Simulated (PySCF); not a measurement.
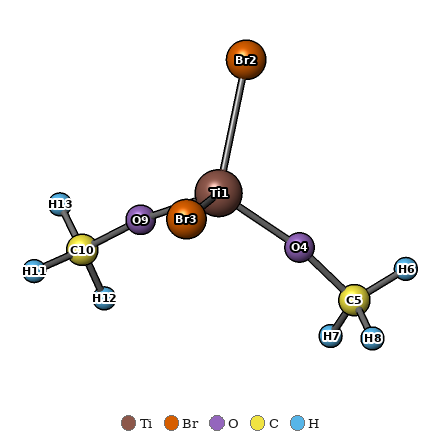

C₂H₆Br₂O₂Ti, SMILES C[O][Ti]([Br])([Br])[O]C, singlet. Vertical core-electron binding energies by ΔSCF (SCAN, pcX-2 on the ionised atom (unc-x2c-TZVPall on a metal), pcseg-1 elsewhere, spin-free X2C; PySCF 2.14.0, at a PBE0-D3(BJ)/def2-SVP geometry (no frequency check)), gas phase, against the vacuum level. One atom of each kind was ionised; within a panel, areas follow the number of like atoms and 2j + 1 (2p levels are split by first-order spin-orbit coupling, an approximation), each panel is scaled alone, Gaussians of 0.4 eV full width. Only the regions named are shown.

Q: Predict the Ti 2p, C 1s and O 1s photoelectron lines.

A:
```
   level    atoms  binding energy (eV)
Ti 2p1/2      Ti1                468.8
Ti 2p3/2      Ti1                463.1
    C 1s  C5, C10                292.8
    O 1s   O4, O9                538.0
```

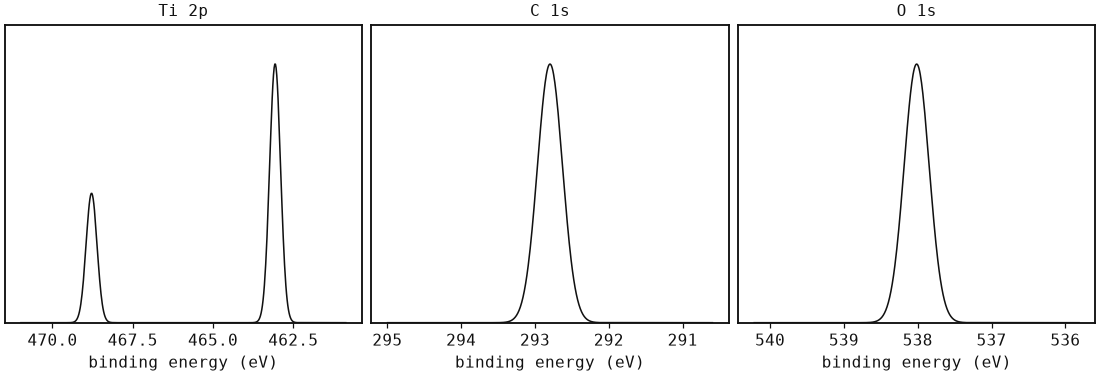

Caveats: metal 2p levels are good to about 1 eV; one conformer of a flexible molecule.

Time and hardware: the PySCF run behind this (13 atoms in its input) took 4.2 min of wall time on one thread of Intel Xeon at 2.5 GHz, with a peak memory of 0.84 GiB. The host was shared with other jobs, which can slow a run.
